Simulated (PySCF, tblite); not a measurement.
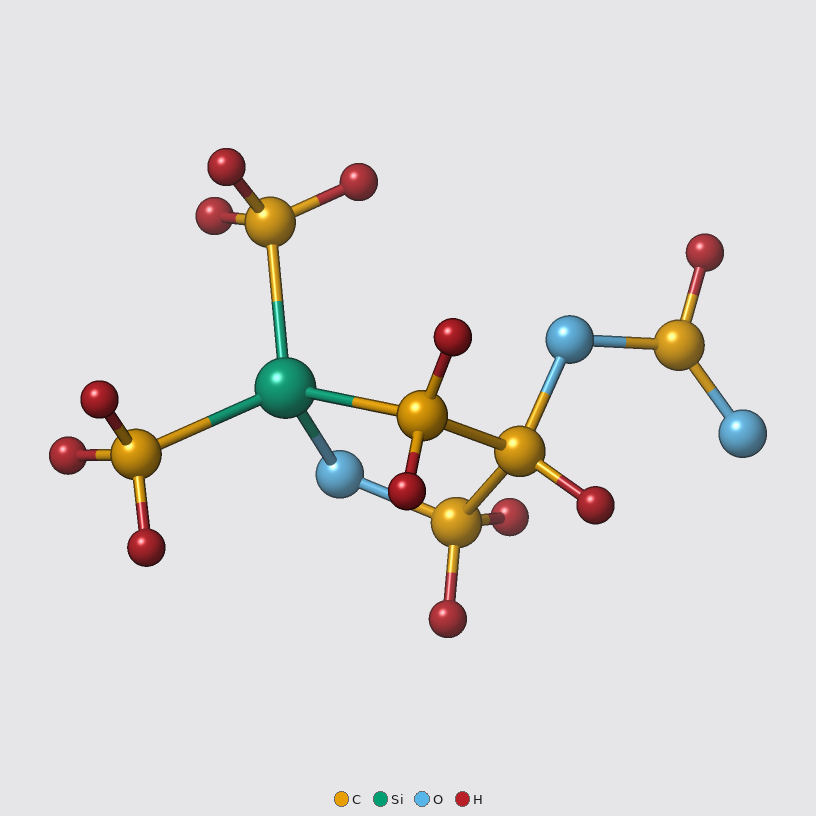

Rendered structure (ball-and-stick style). Every bond is drawn as one stick, whatever its order.

The computed structure is the end point of a GFN2-xTB optimisation. A GFN2-xTB frequency run at this geometry shows a minimum.

Describe the molecule.

The molecule is C₆H₁₂O₃Si. Its SMILES string is `C[Si]1(C)C[C@H](OC=O)CO1`. Independent rings (smallest set): 1 of 5 members. Among its groups: ester, Si–O bond. The point group is C1. Coordination, clear cases only: 5 C tetrahedral; 2 O bent; 1 C trigonal planar.

More results for the same structure follow; atom numbers are the same in all pictures, views and colours differ.

## Quadrupole coupling

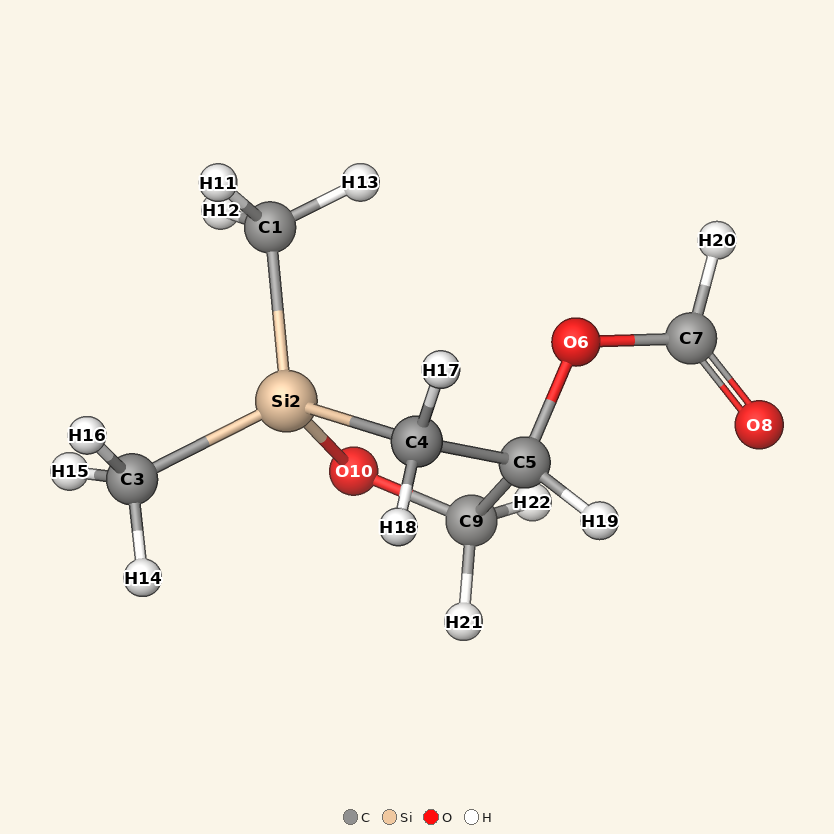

A GFN2-xTB frequency run at this geometry shows a minimum. Electric field gradients from the ground-state density, PBE0/pcSseg-1 (PySCF 2.14.0), non-relativistic apart from any core potentials.

Give the largest field-gradient component, the quadrupole coupling constant and the asymmetry for 17O at O6 (Q = −25.6 mb), 17O at O8 (Q = −25.6 mb), 17O at O10 (Q = −25.6 mb), 2H at H11 (Q = 2.86 mb), 2H at H12 (Q = 2.86 mb).

```csv
atom,V_zz (a.u.),e²qQ/h (MHz),η
O6,1.589,−9.56,0.32
O8,−1.619,9.74,0.26
O10,1.711,−10.29,0.42
H11,0.329,0.221,0.01
H12,0.327,0.219,0.01
```

## Electronic properties

A GFN2-xTB frequency run at this geometry shows a minimum. Properties computed with PBE0/pcSseg-1, gas phase (PySCF 2.14.0).

**Give the HOMO energy (Kohn–Sham orbital) at this level.**

−7.75 eV.

**Estimate the LUMO energy (Kohn–Sham orbital).**

0.18 eV.

**Estimate the dipole moment.**

2.57 D.

## Ring current

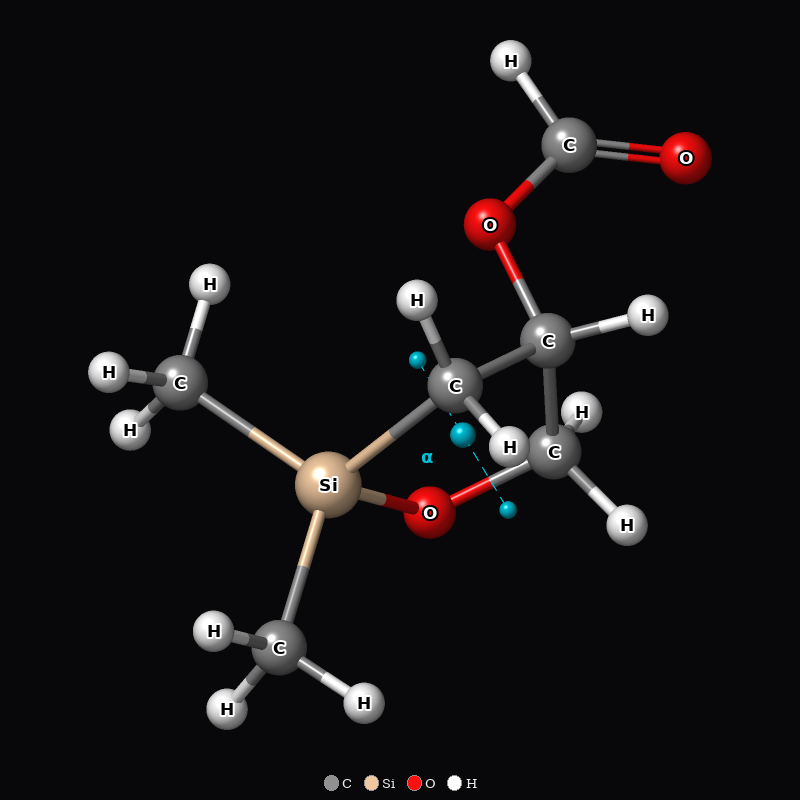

The small points mark where nucleus-independent chemical shifts (NICS) were computed: at the centre of each lettered ring and 1 Å above and below it. A GFN2-xTB frequency run at this geometry shows a minimum. Method: GIAO PBE0/pcSseg-1 NMR shielding, non-relativistic, gas phase (PySCF 2.14.0).

Give NICS(0), NICS(1) and the out-of-plane component NICS(1)zz for each ring (means of the two sides).

| ring | members | NICS(0) | NICS(1) | NICS(1)zz |
| --- | --- | --- | --- | --- |
| α | C3OSi | −4.7 | −2.8 | −3.9 |

Values in ppm.

**What do the values say about the ring currents?**

Ring α: weak, as in a non-aromatic ring. NICS is one index among several.

The geometry is semi-empirical. Around Si such bond lengths and angles can be off by a tenth of an ångström or more and by several degrees, and values that hang on the shape move with them.

Wall time with 22 atoms in the input: PBE0/pcSseg-1 NMR shielding in PySCF, 1.8 min, on one thread of Arm Neoverse N1. Time covers all that its run computed. The hosts were shared with other jobs, which can slow a run.
